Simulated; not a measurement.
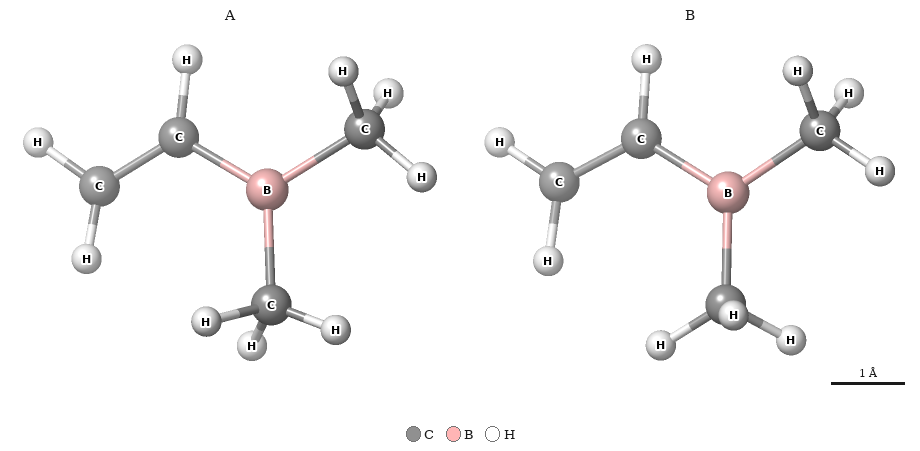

Two geometries of C$_{4}$H$_{9}$B (coarse preliminary run), drawn at one scale. One is the start of a relaxation, the other its converged end. Style: ball-and-stick. Shown at a tilt.

These are results of an electronic-structure code, RKS PBE-D4/def2-SVP, not measurements. Settings: force threshold 0.03 eV/Å; at most 200 steps.

> Which geometry has the lower energy?

Structure B is the relaxed one. The start comes from a force field. The atom that moves furthest after the best rigid fit is an H atom (1.00 Å). Largest moves by element: H 1.00 Å, C 0.16 Å, B 0.07 Å. Some distances before and after: C–H 1.041 → 1.114 Å, C–H 1.177 → 1.115 Å, B–C 1.632 → 1.577 Å, C–H 1.149 → 1.108 Å. Among the angles between lasting bonds that change: B–C–H 106.5° → 117.0°, C–C–H 123.9° → 116.6°, C–C–H 115.8° → 122.9°. Among other motions, groups turn about B–C by about 55°. After 18 accepted moves (22 points after the start) the energy has fallen by 12.7 kcal/mol. The largest force component goes from 4.7 to 0.025 eV/Å. The line search rejected the trial steps at points 9, 15, 18, 20 of the run, counted from 0. The forces were under the threshold at step 5 (counted from 0), but the run went on from there.

Time and hardware: a run of the calculation behind this (14 atoms in its input) took 26 s on 4 threads of Arm Neoverse V2. Launch command: `dft run in.yaml --threads 4 --pin off --events-out ev --progress --plain --max-ram 10444MiB`. The host was shared, so the time is rough. The program was a development build.
